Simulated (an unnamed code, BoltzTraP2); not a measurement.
# Strain and the band edges of AlBP2 (invented, CuAu-ordered zincblende type)

What does a small strain do to the gap and valleys of AlBP2 (invented, CuAu-ordered zincblende type)? The cell was relaxed beforehand at this level; its volume lies 6.2 % over that of the starting entry.

Calculated with the unnamed code; DFT PBEsol, scalar-relativistic, plane waves, PAW.

**1. The structure**

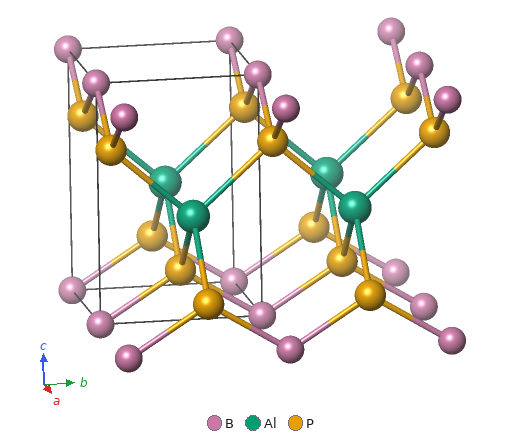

The cell as given, slightly off an axis (boron pink, aluminium teal, phosphorus orange). 2×2×1 cells are drawn. Some periodic images of atoms are drawn too.

**2. Tight relaxation**

The runs that follow take small differences, which need a base closer to rest than an ordinary relaxation gives.

The input, input.yaml:

```yaml
crystal:
  lattice:
    - [3.4693702227, 0.0, 0.0]
    - [0.0, 3.4693702227, 0.0]
    - [0.0, 0.0, 5.2167825607]
  atoms:
    - { symbol: B, position: [0.0, 0.0, 0.0] }
    - { symbol: Al, position: [0.5, 0.5, 0.5] }
    - { symbol: P, position: [0.0, 0.5, 0.2067342793] }
    - { symbol: P, position: [0.5, 0.0, 0.7932657207] }
kpoints:
  mp_grid: { grid: [10, 10, 8] }
hamiltonian:
  xc: pbesol
scf:
  occupations: { method: fixed }
output:
  forces: true
  stress: true
  eigenvalues: true
relax:
  adjacent_minimum: "off"
  f_tol: 0.001
  max_steps: 60
  cell: { stress_tol: 0.01 }
```

Command:

```
$ dft run input.yaml --threads 2 --pin off --max-ram 5120MiB --backend cpu --events-out ev --progress --plain --runs-dir out
```

Numbers of over 12 decimals in the logs are rounded to 6 here.

What it wrote:

```text
Engine: dft, x86_64-unknown-linux-gnu
Pseudopotentials: kind: paw
Pseudopotential: B, paw, valence charge 3, recommended cutoff 420 eV (normal), B.paw
Pseudopotential: Al, paw, valence charge 3, recommended cutoff 420 eV (normal), Al.paw
Pseudopotential: P, paw, valence charge 5, recommended cutoff 420 eV (normal), P.paw
Functional definition: PBEsol
  exchange = pbesol_x
[...]
F+E_penalty+E_count = -2158.28272769 eV   max|allowed force component| = 1.631e-4 eV/Å   (the final SCF, on the basis selected at the relaxed cell)
  cell:  # Å, volume = 62.7818 Å³
    - [3.469023, 0.0, 0]
    - [0.0, 3.469023, 0.0]
    - [0, 0.0, 5.216985]
  atoms:
    - { symbol: B, position: [0, 0.0, 0] }
    - { symbol: Al, position: [0.5, 0.5, 0.500000] }
    - { symbol: P, position: [0, 0.5, 0.206694] }
    - { symbol: P, position: [0.5, 0.0, 0.793306] }
[key lines of the parts left out:]
SCF converged after 6 iterations
Free energy (F): -2158.282728 eV
Fermi energy:    7.466850 eV
P = ⅓ Tr σ = -0.0004 GPa (-0.004 kbar)
```

It took 14 s on 2 threads of AMD EPYC 7R43, shared host; peak memory 0.43 GiB; 28 s of CPU time.

Little changed from the start: no atom moved by 0.005 Å and no cell edge by 0.1 %.

This step gave:

```
free energy                         : -2158.2827 eV
pressure                            : -3.68e-4 GPa
energy per atom                     : -539.5707 eV
volume per atom                     : 15.70 Å³
VBM k                               : 0, 0, 0
CBM k                               : 0.4, 0.4, 0
gap on the ground-state mesh        : 0.5184 eV
direct gap on the ground-state mesh : 0.5920 eV
```

**3. Effective masses**

The curvature is taken from levels at small steps around each extremum, in 13 directions and at two step lengths.

The input, input.yaml:

```yaml
crystal:
  lattice:
    - [3.4690233601, 0.0, 0.0]
    - [0.0, 3.4690233601, 0.0]
    - [0.0, 0.0, 5.2169845813]
  atoms:
    - { symbol: B, position: [0.0, 0.0, 0.0] }
    - { symbol: Al, position: [0.5, 0.5, 0.5] }
    - { symbol: P, position: [0.0, 0.5, 0.2066937654] }
    - { symbol: P, position: [0.5, 0.0, 0.7933062346] }
kpoints:
  mp_grid: { grid: [10, 10, 8] }
hamiltonian:
  xc: pbesol
scf:
  occupations: { method: gaussian, width: 0.01 }
  n_extra_bands: 10
output:
  eigenvalues: true
  eigenstates:
    kpoints:
      - [0.419478409, 0.419478409, 0.0]
      - [0.423895307, 0.419478409, 0.0]
      - [0.419478409, 0.423895307, 0.0]
      - [0.419478409, 0.419478409, 0.006642471]
      - [0.422601628, 0.422601628, 0.0]
      - [0.422601628, 0.416355191, 0.0]
      - [0.422601628, 0.419478409, 0.004696936]
      - [0.422601628, 0.419478409, -0.004696936]
      [... 257 more points cut here ...]
checkpoint:
  read: start.run
  write: ck
  compress: false
  write_wavefunctions: false
  write_every: 100000
```

What it wrote:

```text
Warning: checkpoint.read: basis.xc_grid differs: saved 2, current 1 (points along each axis for each point of the dense box; where the key is left out runs that use forces, runs that use the stress, dielectric runs by a finite field, finite-displacement phonons, runs of phonons.displacement_patterns under a GGA or a meta-GGA, phonons by method: dfpt, dielectric runs by the response, runs on support functions, runs on [...]
[...]
--- Band table (eV; the first three rows and the last of 105) ---
  k-point 0: bands = [... 4 lower, 3.6205, 6.8274, 7.4668, 7.4668, 8.0588, 8.4191, 10.7817, 10.8197, ... 6 higher]
  k-point 1: bands = [... 4 lower, 3.6515, 6.4364, 7.2966, 7.2966, 8.0977, 8.5762, 10.6547, 11.0930, ... 6 higher]
  k-point 2: bands = [... 4 lower, 3.7321, 5.5554, 6.9382, 6.9382, 8.2223, 8.8638, 10.4828, 11.7527, ... 6 higher]
  k-point 104: bands = [... 4 lower, 2.5104, 2.5810, 2.8875, 2.8875, 11.2703, 11.2703, 11.4100, 12.6586, ... 6 higher]
[key lines of the parts left out:]
SCF converged after 6 iterations
Free energy (F): -2158.282750 eV
Fermi energy:    7.725959 eV
```

Elapsed: 13 s, on 2 threads; peak memory 0.47 GiB.

This step gave:

| Property | Result |
| --- | --- |
| gap | 0.503 eV |
| least direct gap at the extrema | 0.592 eV |

Principal masses from central differences at 0.008 and 0.03 1/Å; none where several bands meet, where no mass tensor could be fitted or where the gap at the point is too small for a parabola. Band extrema:

```csv
band,point,k1,k2,k3,valleys in the zone,degeneracy,E - E_VBM (eV),direct gap there (eV),m1 (m_e),m2 (m_e),m3 (m_e),DOS mass of one valley (m_e),conductivity mass (m_e),non-parabolicity (1/eV)
conduction,Γ-M 0.84,0.4195,0.4195,0,4,1,0.503,3.459,0.375,0.377,0.597,0.438,0.429,-
conduction,Γ,0,0,0,1,1,0.592,0.592,0.273,0.273,2.43,0.566,0.388,-
conduction,R,0,-0.5,-0.5,2,1,1.201,1.732,0.22,0.234,0.512,0.298,0.278,-
valence,Γ,0,0,0,1,2,0,0.592,-,-,-,-,-,-
valence,R,0,-0.5,-0.5,2,1,-0.5302,1.732,0.16,5.22,5.4,1.65,0.454,-
```

The refined gap is 0.503 eV, 15 meV under the value on the ground-state mesh, which misses an extremum.

**4. Strained cell: uniform, +0.5 %**

Uniform scaling of the cell gives the volume potentials and the stiffness against it.

The cell differs from the one that the last finished run ended in (a 3.469 → 3.486 Å, b 3.469 → 3.486 Å, c 5.217 → 5.243 Å).

The input, input.yaml:

```yaml
crystal:
  lattice:
    - [3.4863684769, 0.0, 0.0]
    - [0.0, 3.4863684769, 0.0]
    - [0.0, 0.0, 5.2430695042]
  atoms:
    - { symbol: B, position: [0.0, 0.0, 0.0] }
    - { symbol: Al, position: [0.5, 0.5, 0.5] }
    - { symbol: P, position: [0.0, 0.5, 0.2066937654] }
    - { symbol: P, position: [0.5, 0.0, 0.7933062346] }
kpoints:
  mp_grid: { grid: [8, 8, 6] }
hamiltonian:
  xc: pbesol
scf:
  occupations: { method: gaussian, width: 0.01 }
  n_extra_bands: 8
output:
  forces: true
  stress: true
  eigenvalues: true
  eigenstates:
    kpoints:
      - [-0.419478409, -0.419478409, 0.0]
      - [-0.419478409, 0.419478409, 0.0]
      - [0.0, 0.0, 0.0]
      - [0.0, 0.5, 0.5]
      - [0.5, 0.0, 0.5]
      - [0.0, 0.0, 0.0]
  write_potential: true
  volumetric_format: npy
relax:
  adjacent_minimum: "off"
  f_tol: 0.002
  max_steps: 30
```

What it wrote:

```text
[...]
k-point 59: bands = [... 4 lower, 2.4075, 2.4849, 2.7785, 2.7785, 11.0918, 11.0918, 11.2428, 12.4299, ... 4 higher]
--- Relaxed structure (3 steps of the walk, 3 accepted, 0 SCFs on fresh bases) ---
  F+E_penalty+E_count = -2158.27588102 eV   max|allowed force component| = 1.576e-6 eV/Å
  atoms:
    - { symbol: B, position: [0, 0.0, 0.0] }
    - { symbol: Al, position: [0.5, 0.5, 0.5] }
    - { symbol: P, position: [0, 0.5, 0.206976] }
    - { symbol: P, position: [0.5, 0.0, 0.793024] }
[key lines of the parts left out:]
SCF converged after 6 iterations
Free energy (F): -2158.275881 eV
Fermi energy:    7.590560 eV
P = ⅓ Tr σ = -1.6804 GPa (-16.804 kbar)
```

Run time: 8.6 s. Hardware: 2 threads; peak memory 0.44 GiB.

Hardly anything moved in the relaxation; the energy changed by under 0.2 meV an atom.

From the run's Fermi level; bands 1 to 8 are filled. Levels at the listed points:

```csv
k1,k2,k3,band 6 (eV),band 7 (eV),band 8 (eV),band 9 (eV),band 10 (eV),band 11 (eV)
-0.4195,-0.4195,0,-4.38,-3.89,-3.22,0.2355,1.044,1.139
-0.4195,0.4195,0,-4.38,-3.89,-3.22,0.2355,1.044,1.139
0,0,0,-0.9425,-0.3099,-0.3099,0.3213,0.6621,3.013
0,0.5,0.5,-2.26,-2.176,-0.8329,0.8635,2.395,2.817
0.5,0,0.5,-2.26,-2.176,-0.8329,0.8635,2.395,2.817
0,0,0,-0.9425,-0.3099,-0.3099,0.3213,0.6621,3.013
```

The pressure is -1.68 GPa.

**5. Strained cell: uniform, -0.5 %**

The same strain reversed: the difference of the two runs gives the linear term.

The cell differs from the one that the last finished run ended in (a 3.486 → 3.452 Å, b 3.486 → 3.452 Å, c 5.243 → 5.191 Å).

input.yaml: that of step 4 with these lines changed.

```diff
@@ -2,5 +2,5 @@
   lattice:
-    - [3.4863684769, 0.0, 0.0]
-    - [0.0, 3.4863684769, 0.0]
-    - [0.0, 0.0, 5.2430695042]
+    - [3.4516782433, 0.0, 0.0]
+    - [0.0, 3.4516782433, 0.0]
+    - [0.0, 0.0, 5.1908996584]
   atoms:
```

What it wrote:

```text
[...]
Crystal: 4 atoms, lattice volume = 61.845 Å³
Basis set: ecut = 420 eV, 1221 PW (Γ), exchange–correlation on 48×48×72 points (8 copies of the dense FFT grid, shifted against one another)
Bands: 16, of which v1, the nominal top of the filled ones, is band 8 counted from 1 (7 counted from 0)
Symmetry: 8 space group operations
[...]
--- Relaxed structure (3 steps of the walk, 3 accepted, 0 SCFs on fresh bases) ---
  F+E_penalty+E_count = -2158.27559349 eV   max|allowed force component| = 2.850e-6 eV/Å
  atoms:
    - { symbol: B, position: [0, 0.0, 0.0] }
    - { symbol: Al, position: [0.500000, 0.500000, 0.500000] }
    - { symbol: P, position: [0, 0.500000, 0.206423] }
    - { symbol: P, position: [0.500000, 0.0, 0.793577] }
[key lines of the parts left out:]
SCF converged after 6 iterations
Free energy (F): -2158.275593 eV
Fermi energy:    7.926036 eV
P = ⅓ Tr σ = 1.8164 GPa (18.164 kbar)
```

It took 7.8 s on 2 threads; peak memory 0.43 GiB.

No atom moved by 0.005 Å in the relaxation.

From the run's Fermi level; bands 1 to 8 are filled. Levels at the listed points:

```csv
k1,k2,k3,band 6 (eV),band 7 (eV),band 8 (eV),band 9 (eV),band 10 (eV),band 11 (eV)
-0.4195,-0.4195,0,-4.471,-3.964,-3.27,0.1902,1.026,1.125
-0.4195,0.4195,0,-4.471,-3.964,-3.27,0.1902,1.026,1.125
0,0,0,-0.9147,-0.2684,-0.2684,0.2828,0.6609,3.037
0,0.5,0.5,-2.278,-2.191,-0.8061,0.9601,2.525,2.832
0.5,0,0.5,-2.278,-2.191,-0.8061,0.9601,2.525,2.832
0,0,0,-0.9147,-0.2684,-0.2684,0.2828,0.6609,3.037
```

The pressure is 1.82 GPa.

**6. Strained cell: along x, +0.5 %**

A stretch along x gives the potentials and stresses for that axis.

The cell differs from the one that the last finished run ended in (a 3.452 → 3.486 Å, b 3.452 → 3.469 Å, c 5.191 → 5.217 Å).

input.yaml: that of step 5 with these lines changed.

```diff
@@ -2,5 +2,5 @@
   lattice:
-    - [3.4516782433, 0.0, 0.0]
-    - [0.0, 3.4516782433, 0.0]
-    - [0.0, 0.0, 5.1908996584]
+    - [3.4863684769, 0.0, 0.0]
+    - [0.0, 3.4690233601, 0.0]
+    - [0.0, 0.0, 5.2169845813]
   atoms:
```

What it wrote:

```text
[...]
Crystal: 4 atoms, lattice volume = 63.096 Å³
Basis set: ecut = 420 eV, 1237 PW (Γ), exchange–correlation on 48×48×72 points (8 copies of the dense FFT grid, shifted against one another)
Bands: 16, of which v1, the nominal top of the filled ones, is band 8 counted from 1 (7 counted from 0)
Symmetry: 4 space group operations
[...]
k-point 99: bands = [... 4 lower, 2.4779, 2.5450, 2.8489, 2.8498, 11.2169, 11.2426, 11.3726, 12.6048, ... 4 higher]
--- Relaxed structure (3 steps of the walk, 3 accepted, 0 SCFs on fresh bases) ---
  F+E_penalty+E_count = -2158.27984614 eV   max|allowed force component| = 3.582e-4 eV/Å
  atoms:
    - { symbol: B, position: [0, 0.0, -7.450753866887044e-5] }
    - { symbol: Al, position: [0.5, 0.5, 0.499637] }
    - { symbol: P, position: [0, 0.5, 0.207052] }
    - { symbol: P, position: [0.5, 0.0, 0.793386] }
[key lines of the parts left out:]
SCF converged after 6 iterations
Free energy (F): -2158.279846 eV
Fermi energy:    7.706991 eV
P = ⅓ Tr σ = -0.5327 GPa (-5.327 kbar)
```

Elapsed: 12 s, on 2 threads; peak memory 0.48 GiB; 23 s of CPU time.

No atom moved by 0.005 Å in the relaxation.

From the run's Fermi level; bands 1 to 8 are filled. Levels at the listed points:

```csv
k1,k2,k3,band 6 (eV),band 7 (eV),band 8 (eV),band 9 (eV),band 10 (eV),band 11 (eV)
-0.4195,-0.4195,0,-4.411,-3.915,-3.239,0.2217,1.037,1.136
-0.4195,0.4195,0,-4.411,-3.915,-3.239,0.2217,1.037,1.136
0,0,0,-0.929,-0.3394,-0.2827,0.2827,0.6466,3.006
0,0.5,0.5,-2.262,-2.186,-0.8779,0.8666,2.465,2.812
0.5,0,0.5,-2.255,-2.167,-0.8143,0.9197,2.449,2.826
0,0,0,-0.929,-0.3394,-0.2827,0.2827,0.6466,3.006
```

**7. Strained cell: along x, -0.5 %**

The same strain reversed: the difference of the two runs gives the linear term.

The cell differs from the one that the last finished run ended in (a 3.486 → 3.452 Å).

input.yaml: that of step 6 with these lines changed.

```diff
@@ -2,3 +2,3 @@
   lattice:
-    - [3.4863684769, 0.0, 0.0]
+    - [3.4516782433, 0.0, 0.0]
     - [0.0, 3.4690233601, 0.0]
```

What it wrote:

```text
[...]
Crystal: 4 atoms, lattice volume = 62.468 Å³
Basis set: ecut = 420 eV, 1237 PW (Γ), exchange–correlation on 48×48×72 points (8 copies of the dense FFT grid, shifted against one another)
Bands: 16, of which v1, the nominal top of the filled ones, is band 8 counted from 1 (7 counted from 0)
Symmetry: 4 space group operations
[...]
--- Relaxed structure (3 steps of the walk, 3 accepted, 0 SCFs on fresh bases) ---
  F+E_penalty+E_count = -2158.27970483 eV   max|allowed force component| = 3.667e-4 eV/Å
  atoms:
    - { symbol: B, position: [0, 0.0, 9.352719938536925e-5] }
    - { symbol: Al, position: [0.500000, 0.500000, 0.500362] }
    - { symbol: P, position: [0, 0.500000, 0.206340] }
    - { symbol: P, position: [0.500000, 0.0, 0.793205] }
[key lines of the parts left out:]
SCF converged after 6 iterations
Free energy (F): -2158.279705 eV
Fermi energy:    7.829089 eV
P = ⅓ Tr σ = 0.5704 GPa (5.704 kbar)
```

Elapsed: 12 s, on 2 threads; peak memory 0.48 GiB; 24 s of CPU time.

No atom moved by 0.005 Å in the relaxation.

From the run's Fermi level; bands 1 to 8 are filled. Levels at the listed points:

```csv
k1,k2,k3,band 6 (eV),band 7 (eV),band 8 (eV),band 9 (eV),band 10 (eV),band 11 (eV)
-0.4195,-0.4195,0,-4.462,-3.96,-3.273,0.1824,1.011,1.109
-0.4195,0.4195,0,-4.462,-3.96,-3.273,0.1824,1.011,1.109
0,0,0,-0.9519,-0.3188,-0.2596,0.2916,0.6663,3.016
0,0.5,0.5,-2.299,-2.203,-0.782,0.9331,2.431,2.818
0.5,0,0.5,-2.305,-2.222,-0.8469,0.8816,2.45,2.8
0,0,0,-0.9519,-0.3188,-0.2596,0.2916,0.6663,3.016
```

**8. Strained cell: along z, +0.5 %**

A stretch along z gives the potentials and stresses for that axis.

The cell differs from the one that the last finished run ended in (a 3.452 → 3.469 Å, c 5.217 → 5.243 Å).

input.yaml: that of step 7 with these lines changed.

```diff
@@ -2,5 +2,5 @@
   lattice:
-    - [3.4516782433, 0.0, 0.0]
+    - [3.4690233601, 0.0, 0.0]
     - [0.0, 3.4690233601, 0.0]
-    - [0.0, 0.0, 5.2169845813]
+    - [0.0, 0.0, 5.2430695042]
   atoms:
```

What it wrote:

```text
[...]
Crystal: 4 atoms, lattice volume = 63.096 Å³
Basis set: ecut = 420 eV, 1237 PW (Γ), exchange–correlation on 48×48×72 points (8 copies of the dense FFT grid, shifted against one another)
Bands: 16, of which v1, the nominal top of the filled ones, is band 8 counted from 1 (7 counted from 0)
Symmetry: 8 space group operations
[...]
k-point 59: bands = [... 4 lower, 2.4732, 2.5577, 2.8551, 2.8551, 11.1731, 11.1731, 11.3172, 12.5382, ... 4 higher]
--- Relaxed structure (1 steps of the walk, 1 accepted, 0 SCFs on fresh bases) ---
  F+E_penalty+E_count = -2158.27967526 eV   max|allowed force component| = 1.163e-3 eV/Å
  atoms:
    - { symbol: B, position: [0.0, 0.0, 0.0] }
    - { symbol: Al, position: [0.5, 0.5, 0.5] }
    - { symbol: P, position: [0.0, 0.5, 0.2066937654] }
    - { symbol: P, position: [0.5, 0.0, 0.7933062346] }
[key lines of the parts left out:]
SCF converged after 6 iterations
Free energy (F): -2158.279675 eV
Fermi energy:    7.703920 eV
P = ⅓ Tr σ = -0.6262 GPa (-6.262 kbar)
```

Elapsed: 3.8 s, on 2 threads; peak memory 0.43 GiB; 7.2 s of CPU time.

From the run's Fermi level; bands 1 to 8 are filled. Levels at the listed points:

```csv
k1,k2,k3,band 6 (eV),band 7 (eV),band 8 (eV),band 9 (eV),band 10 (eV),band 11 (eV)
-0.4195,-0.4195,0,-4.423,-3.928,-3.247,0.2043,1.026,1.12
-0.4195,0.4195,0,-4.423,-3.928,-3.247,0.2043,1.026,1.12
0,0,0,-0.9581,-0.2805,-0.2805,0.3379,0.6899,3.031
0,0.5,0.5,-2.295,-2.205,-0.7937,0.8844,2.387,2.815
0.5,0,0.5,-2.295,-2.205,-0.7937,0.8844,2.387,2.815
0,0,0,-0.9581,-0.2805,-0.2805,0.3379,0.6899,3.031
```

[end of part 1 of 2]

[Launcher and loader lines and one remark on files are left out of these logs.]

[Logs are printed without paths, hosts, clocks, repeated set-up lines and the standing remarks that a program may print on its own settings, such as how far it seeks lower states.]

[Hosts, paths, dates, database ids (printed as entryN), source tags and the programs' standing remarks are cut or masked in the printed files.]
